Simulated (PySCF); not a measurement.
C$_{4}$H$_{9}$FO$_{3}$Si (SMILES COCCC(=O)O[SiH2]F)

Input

```
{"job": {"kind": "nmr", "xc": "PBE0", "basis": "pcSseg-1"}, "charge": 0, "multiplicity": 1}
C      3.569421    -0.464767     0.454805
O      2.394480     0.302923     0.496167
C      1.251706    -0.419370     0.102052
C      0.045687     0.509013     0.185104
C     -1.227245    -0.181590    -0.218166
O     -1.320360    -1.325813    -0.569760
O     -2.281748     0.626207    -0.146392
Si    -3.831321     0.203869    -0.515985
F     -4.542889     1.603361    -0.217855
H      4.377790     0.189294     0.774510
H      3.772071    -0.829430    -0.559839
H      3.505731    -1.326991     1.130049
H      1.100235    -1.289641     0.758727
H      1.366995    -0.793699    -0.926637
H      0.194752     1.376332    -0.461810
H     -0.065128     0.886733     1.203846
H     -4.346169    -0.763462     0.429831
H     -3.972765    -0.069937    -1.930305
```

Command:

```sh
OMP_NUM_THREADS=1 python probes_run.py task.json out
```

Geometry: GFN2-xTB.

These are results of PBE0/pcSseg-1, SCF density, gas phase, non-relativistic (PySCF 2.14.0), not measurements.

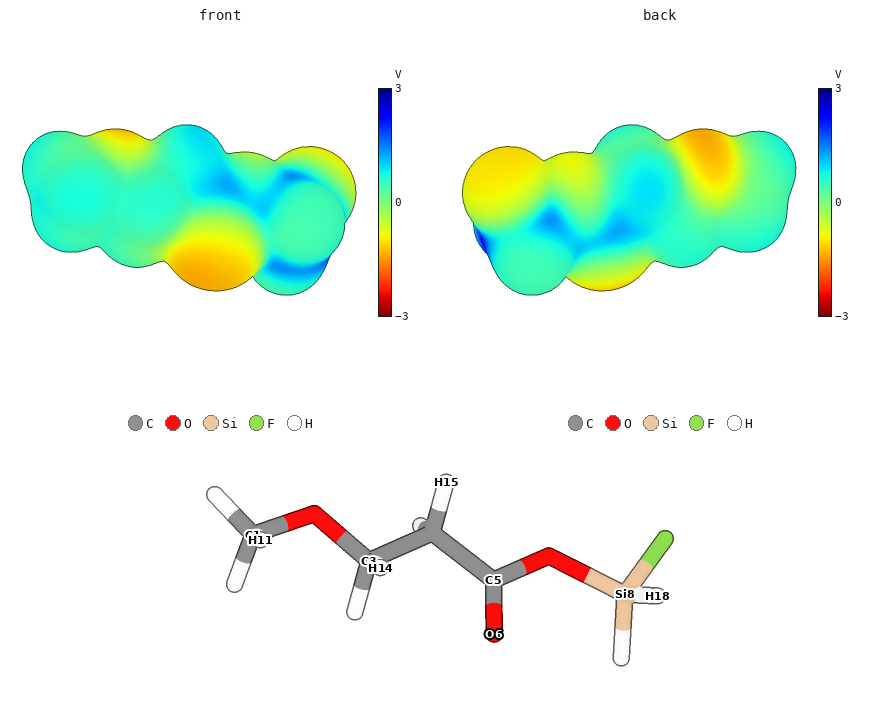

Figure 1. The electrostatic potential painted on the density surface at 0.002 e/bohr³, seen from the front and from behind; red is negative and blue positive. The bare structure is drawn below in the same view.

Describe the electrostatic potential map.

Answer. The most negative region (about −1.4 V) lies over O2 and O6, the most positive (about +2.0 V) over Si8.

What dipole moment does the calculation give?

Answer. Its dipole moment is 1.30 D.

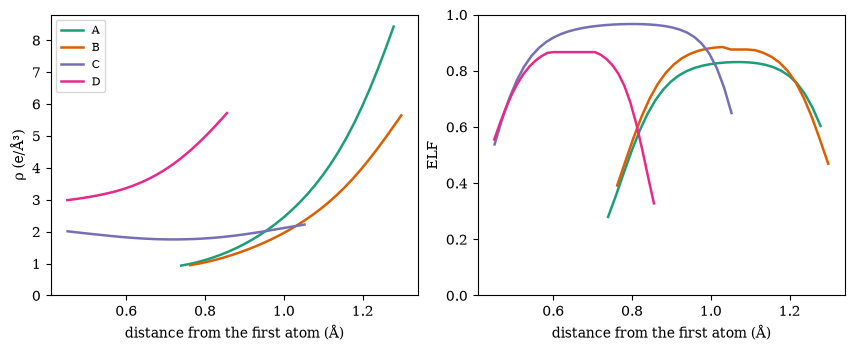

Figure 2. Electron density and electron localisation function along straight lines between neighbouring atoms. The curves leave out the atomic cores.

Which curve belongs to which contact (C–C, C–O, Si–F and Si–O)? The first atom named is at distance zero.

Answer. Curve A: Si–F (1.60 Å): ρ is about 1.1 e/Å³ halfway; the ELF peaks at about 0.85 in the valence shell of F, 0.5 Å from its nucleus, and is about 0.50 at the midpoint. Curve B: Si–O (1.65 Å): the density is about 1.1 e/Å³ at the midpoint; the ELF peaks at about 0.90 between the atoms, as expected for a polar covalent bond. Curve C: C–C (1.50 Å): the density is about 1.8 e/Å³ at the midpoint; the ELF peaks at about 0.95 between the atoms (a shared electron pair). Curve D: C–O (1.20 Å): ρ at the midpoint is about 3.4 e/Å³; the ELF peaks at about 0.85 between the atoms; a multiple bond.

Time and hardware: the PBE0/pcSseg-1 NMR shielding run behind this (18 atoms in its input) needed 81 s on one thread of Arm Neoverse N1, with a peak memory of 0.91 GiB. The host was shared with other jobs.
